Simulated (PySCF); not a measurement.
# Energy and gradient calculation, with input and output: Cl₂

Cl₂, computed with HF/4-31G, RHF, SS(V)PE solvent toluene (PySCF 2.14.0).

The geometry comes from this level: GFN2-xTB.

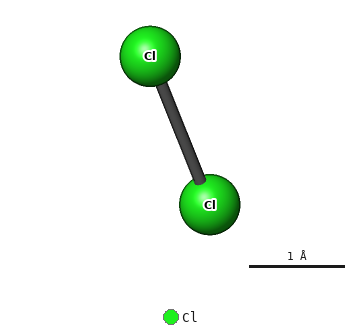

**Figure 1.** The structure as given in the input (ball-and-stick view, seen at an oblique angle).

The input (calc.py)
```python
from pyscf import gto, solvent
from rdkit import Chem

rd = Chem.MolFromMolFile('mol.sdf', removeHs=False, sanitize=False)
xyz = rd.GetConformer().GetPositions()
geom = [(a.GetSymbol(), tuple(x)) for a, x in zip(rd.GetAtoms(), xyz)]
for s, x in geom:
    print('%-2s %12.6f %12.6f %12.6f' % (s, *x))

mol = gto.Mole()
mol.atom = geom
mol.basis = '4-31g'
mol.max_memory = 1860
mol.spin = 0
mol.charge = 0
mol.verbose = 4
mol.build()

mf = mol.RHF()
mf = mf.density_fit()
mf = mf.PCM()
mf.with_solvent.method = 'SS(V)PE'
mf.with_solvent.eps = 2.3741
mf.level_shift = 0.5
mf.kernel()

energy = mf.e_tot
print('E(%s) = %.9f' % ('HF', energy))
grad = mf.nuc_grad_method().kernel()
mf.analyze()
```

File mol.sdf
```

     RDKit          3D

  2  1  0  0  0  0  0  0  0  0999 V2000
    0.8599   -0.2863    0.4409 Cl  0  0  0  0  0  0  0  0  0  0  0  0
   -0.8599    0.2863   -0.4409 Cl  0  0  0  0  0  0  0  0  0  0  0  0
  2  1  1  0
M  END
$$$$
```

Run on 1 thread of Intel Xeon (Granite Rapids), 64 GiB of memory available, shared host.

Run as:
```bash
OMP_NUM_THREADS=1 python calc.py
```

Output
```
Cl     0.859900    -0.286300     0.440900
Cl    -0.859900     0.286300    -0.440900

PySCF version 2.14.0

[INPUT] num. atoms = 2
[INPUT] num. electrons = 34
[INPUT] charge = 0
[INPUT] spin (= nelec alpha-beta = 2S) = 0
[INPUT] symmetry False subgroup None
[INPUT] Mole.unit = angstrom
[INPUT] Symbol           X                Y                Z      unit          X                Y                Z       unit  Magmom
[INPUT]  1 Cl     0.859900000000  -0.286300000000   0.440900000000 AA    1.624975494513  -0.541028589463   0.833180248321 Bohr   0.0
[INPUT]  2 Cl    -0.859900000000   0.286300000000  -0.440900000000 AA   -1.624975494513   0.541028589463  -0.833180248321 Bohr   0.0

nuclear repulsion = 75.8695192322225
number of shells = 14
number of NR pGTOs = 72
number of NR cGTOs = 26
basis = 4-31g
ecp = {}

******** <class 'pyscf.solvent._attach_solvent.PCMDFRHF'> ********
method = PCMDFRHF
initial guess = minao
damping factor = 0
level_shift factor = 0.5
DIIS = <class 'pyscf.scf.diis.CDIIS'>
diis_start_cycle = 1
diis_space = 8
diis_damp = 0
SCF conv_tol = 1e-09
SCF conv_tol_grad = None
SCF max_cycles = 50
direct_scf = False
******** <class 'pyscf.solvent.pcm.PCM'> (In testing) ********

WARN: PCM is an experimental feature. It is still in testing.
Features and APIs may be changed in the future.

lebedev_order = 29 (302 grids per sphere)
eps = 2.3741
frozen = False
Set gradient conv threshold to 3.16228e-05
Initial guess from minao.
******** <class 'pyscf.df.df.DF'> ********
auxbasis = None
ETB for Cl: l = 0, exps = 0.391318822 * 2^n , n = 0..14
ETB for Cl: l = 1, exps = 0.391318822 * 2^n , n = 0..11
ETB for Cl: l = 2, exps = 0.391318822 * 2^n , n = 0..9

WARN: Even tempered Gaussians are generated as DF auxbasis for  Cl

PCM E_diel = -0.000141001877396292
Solvent Energy = -0.000141001877396292
init E= -917.912768358394
  HOMO = -0.203173410569786  LUMO = 0.161235955108213  gap/eV = 9.91608
PCM E_diel = -0.000541052300288064
Solvent Energy = -0.000541052300288064
cycle= 1 E= -917.895691498789  delta_E= 0.0171  |g|= 0.247  |ddm|= 1.48
  HOMO = -0.473568022964763  LUMO = 0.49905161144281  gap/eV = 26.46633
PCM E_diel = -0.000393036929771669
Solvent Energy = -0.000393036929771669
cycle= 2 E= -917.919027590339  delta_E= -0.0233  |g|= 0.0967  |ddm|= 0.254
  HOMO = -0.451811841684957  LUMO = 0.528924689449046  gap/eV = 26.68720
PCM E_diel = -0.000374344124831571
Solvent Energy = -0.000374344124831571
cycle= 3 E= -917.923550044156  delta_E= -0.00452  |g|= 0.0391  |ddm|= 0.127
  HOMO = -0.454821242962026  LUMO = 0.524761006057593  gap/eV = 26.65579
PCM E_diel = -0.000374641379594819
Solvent Energy = -0.000374641379594819
cycle= 4 E= -917.92434079731  delta_E= -0.000791  |g|= 0.0134  |ddm|= 0.0537
  HOMO = -0.454271172841301  LUMO = 0.524933874715294  gap/eV = 26.64553
PCM E_diel = -0.00037648126951724
Solvent Energy = -0.00037648126951724
cycle= 5 E= -917.924437006573  delta_E= -9.62e-05  |g|= 0.00443  |ddm|= 0.0194
  HOMO = -0.454276905363603  LUMO = 0.524815315723782  gap/eV = 26.64246
PCM E_diel = -0.000377377880592109
Solvent Energy = -0.000377377880592109
cycle= 6 E= -917.924447544664  delta_E= -1.05e-05  |g|= 0.00144  |ddm|= 0.00647
  HOMO = -0.45429087426523  LUMO = 0.524795332880068  gap/eV = 26.64229
PCM E_diel = -0.000377707367271001
Solvent Energy = -0.000377707367271001
cycle= 7 E= -917.924448662124  delta_E= -1.12e-06  |g|= 0.000466  |ddm|= 0.00216
  HOMO = -0.454286607828148  LUMO = 0.524797412206366  gap/eV = 26.64223
PCM E_diel = -0.000377816268711478
Solvent Energy = -0.000377816268711478
cycle= 8 E= -917.924448778391  delta_E= -1.16e-07  |g|= 0.000151  |ddm|= 0.000705
  HOMO = -0.454286480425612  LUMO = 0.524798231923298  gap/eV = 26.64225
PCM E_diel = -0.000377850090028106
Solvent Energy = -0.000377850090028106
cycle= 9 E= -917.924448790503  delta_E= -1.21e-08  |g|= 4.87e-05  |ddm|= 0.000228
  HOMO = -0.454286625360437  LUMO = 0.524797937813021  gap/eV = 26.64225
PCM E_diel = -0.000377860643937375
Solvent Energy = -0.000377860643937375
cycle= 10 E= -917.924448791767  delta_E= -1.26e-09  |g|= 1.58e-05  |ddm|= 7.33e-05
  HOMO = -0.454286581335346  LUMO = 0.524797983398614  gap/eV = 26.64225
PCM E_diel = -0.0003778640105017
Solvent Energy = -0.0003778640105017
cycle= 11 E= -917.924448791899  delta_E= -1.32e-10  |g|= 5.1e-06  |ddm|= 2.36e-05
  HOMO = -0.454286838543637  LUMO = 0.0247978334568131  gap/eV = 13.03656
```

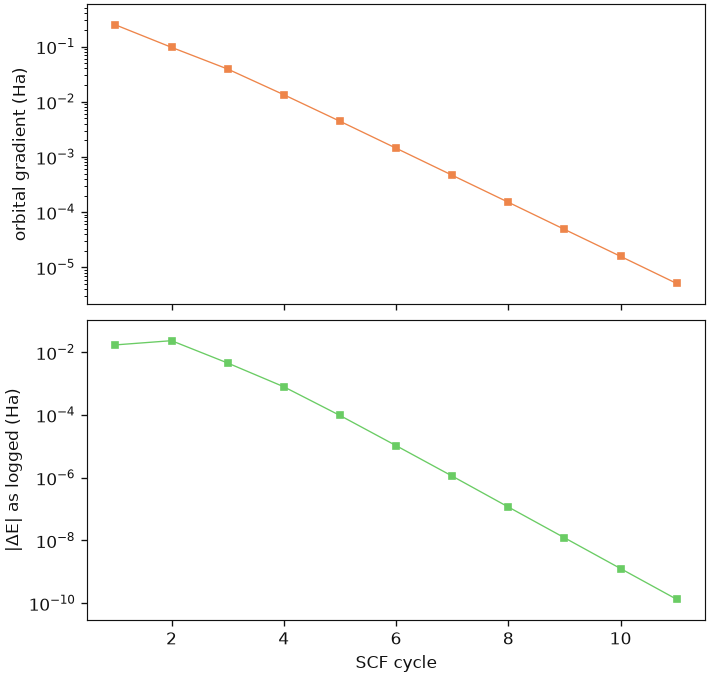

**Figure 2.** Convergence of the self-consistent field: orbital gradient and size of the energy change against the SCF cycle. The residual falls at every step.

```
PCM E_diel = -0.000377865145197552
Solvent Energy = -0.000377865145197552
Extra cycle  E= -917.924448791915  delta_E= -1.53e-11  |g|= 1.16e-06  |ddm|= 9.07e-06
converged SCF energy = -917.924448791915
E(HF) = -917.924448792

******** <class 'pyscf.solvent.grad.pcm.PCMGradients'> for <class 'pyscf.solvent._attach_solvent.PCMDFRHF'> ********
unit = Eh/Bohr
--------------- PCMDFRHF (+PCM) gradients ---------------
         x                y                z
0 Cl    -0.0727918409     0.0242269224    -0.0373232750
1 Cl     0.0727918409    -0.0242269224     0.0373232750
----------------------------------------------
**** SCF Summaries ****
Total Energy =                        -917.924448791914642
Nuclear Repulsion Energy =              75.869519232222515
One-electron Energy =                -1419.687846651912423
Two-electron Energy =                  425.894256492920420
Two-electron Coulomb Energy =          480.988019200684846
DFT Exchange-Correlation Energy =      -55.093762707764427
HOMO-LUMO gap [eV] =                    13.036557946069326
**** MO energy ****
MO #1   energy= -104.71430551719   occ= 2
MO #2   energy= -104.714281964288  occ= 2
MO #3   energy= -10.6008413383531  occ= 2
MO #4   energy= -10.600759838586   occ= 2
MO #5   energy= -8.07553510058925  occ= 2
MO #6   energy= -8.0754520992963   occ= 2
MO #7   energy= -8.06909994351901  occ= 2
MO #8   energy= -8.06909985243799  occ= 2
MO #9   energy= -8.06905126630321  occ= 2
MO #10  energy= -8.06905117527885  occ= 2
MO #11  energy= -1.22745417118999  occ= 2
MO #12  energy= -1.02138219295523  occ= 2
MO #13  energy= -0.571647398127076 occ= 2
MO #14  energy= -0.571317192497711 occ= 2
MO #15  energy= -0.571315439126995 occ= 2
MO #16  energy= -0.454287867497894 occ= 2
MO #17  energy= -0.454286838543637 occ= 2
MO #18  energy= 0.0247978334568131 occ= 0
MO #19  energy= 0.847797811802297  occ= 0
MO #20  energy= 0.901059977422845  occ= 0
MO #21  energy= 0.914666273138729  occ= 0
MO #22  energy= 0.914668526317701  occ= 0
MO #23  energy= 0.999974590369348  occ= 0
MO #24  energy= 0.999975596132892  occ= 0
MO #25  energy= 1.09002526893284   occ= 0
MO #26  energy= 1.10381277684304   occ= 0
 ** Mulliken pop on meta-lowdin orthogonal AOs  **
 ** Mulliken pop  **
pop of  0 Cl 1s           2.00000
pop of  0 Cl 2s           1.99994
pop of  0 Cl 3s           1.94714
pop of  0 Cl 4s           0.00068
pop of  0 Cl 2px          1.99997
pop of  0 Cl 2py          1.99999
pop of  0 Cl 2pz          1.99999
pop of  0 Cl 3px          1.30885
pop of  0 Cl 3py          1.92301
pop of  0 Cl 3pz          1.81799
pop of  0 Cl 4px          0.00127
pop of  0 Cl 4py          0.00052
pop of  0 Cl 4pz          0.00065
pop of  1 Cl 1s           2.00000
pop of  1 Cl 2s           1.99994
pop of  1 Cl 3s           1.94714
pop of  1 Cl 4s           0.00068
pop of  1 Cl 2px          1.99997
pop of  1 Cl 2py          1.99999
pop of  1 Cl 2pz          1.99999
pop of  1 Cl 3px          1.30885
pop of  1 Cl 3py          1.92301
pop of  1 Cl 3pz          1.81799
pop of  1 Cl 4px          0.00127
pop of  1 Cl 4py          0.00052
pop of  1 Cl 4pz          0.00065
 ** Mulliken atomic charges  **
charge of    0Cl =     -0.00000
charge of    1Cl =      0.00000
Dipole moment(X, Y, Z, Debye): -0.00000,  0.00000, -0.00000
```

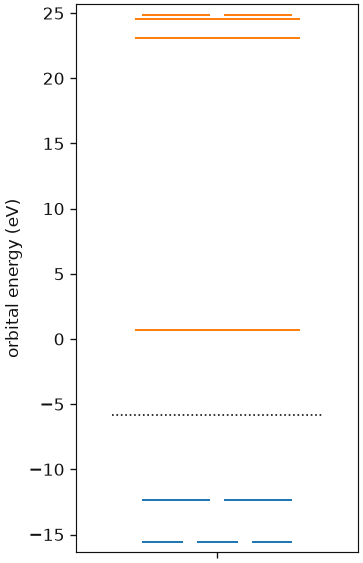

**Figure 3.** Orbital energies near the frontier; the dotted line parts filled from empty levels, and levels within 0.02 eV of each other stand side by side. Highest filled −12.36 eV, lowest empty 0.67 eV, 13.03 eV apart.

Key numbers

- outcome: converged
- total energy: −917.924449 hartree
- solvation energy: −0.000378 hartree
- basis functions: 26
- largest force: 4.387 eV/Å
- HOMO: −12.36 eV
- LUMO: 0.67 eV
- dipole moment: 0.00 D
- wall time: 1.4 s
- peak memory: 0.21 GiB

Remarks

Settings chosen away from the usual ones: tied set to false; shift set to 0.5.
